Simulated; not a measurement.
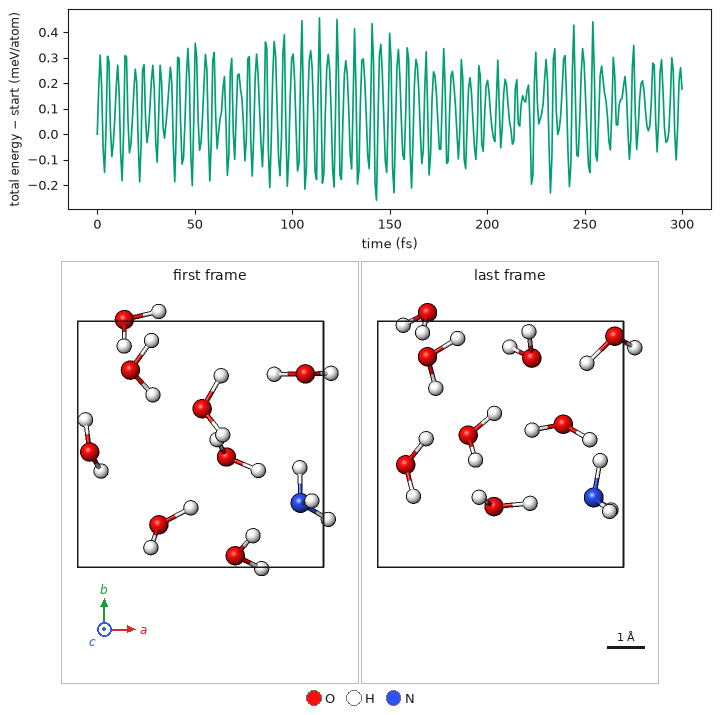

Molecular dynamics of a periodic cell with 8 H2O + 1 NH3 at 0.872 g/cm³, 300 fs long. It starts from the last geometry of an earlier run, with fresh velocities. The picture is a ball-and-stick view of the simulation cell, seen along the c axis.

All numbers below come from an electronic-structure code, DFT PBE-D3(BJ), scalar-relativistic, plane waves, PAW. Settings: plane-wave cutoff 420 eV; k-point mesh 1 × 1 × 1; Fermi-Dirac smearing 0.05 eV; constant energy (NVE); velocities drawn for 350 K; time step 0.75 fs.

### How well is the energy conserved, and can the run be trusted?

The total energy stays between −0.26 and 0.46 meV per atom of its start. A straight-line fit has a slope that amounts to +0.02 meV per atom over 300 fs (under 0.1 % of the mean kinetic energy), and the ripple about it is 2.6 % of the kinetic energy's fluctuation. With a drift under 2 % and a ripple under 7 %, the integration is accurate. Over the second half the temperature averages 378 K (spread ±45 K). The potential energy in the second half lies on average 3.4 meV per atom below the first frame.

Limits of the set-up: the periodic images lie only 6.7 Å apart, so the values are limited by the cell's size.

The PBE-D3(BJ) dynamics run behind this (28 atoms in its input) took 9.7 min on one thread of Arm Neoverse V1, with a peak memory of 0.36 GiB. Launch command: `dft run input.yaml --threads 1 --pin off --max-ram 3072MiB --backend cpu --events-out ev --progress --plain --runs-dir out`. The host was shared, and the program was a development build.
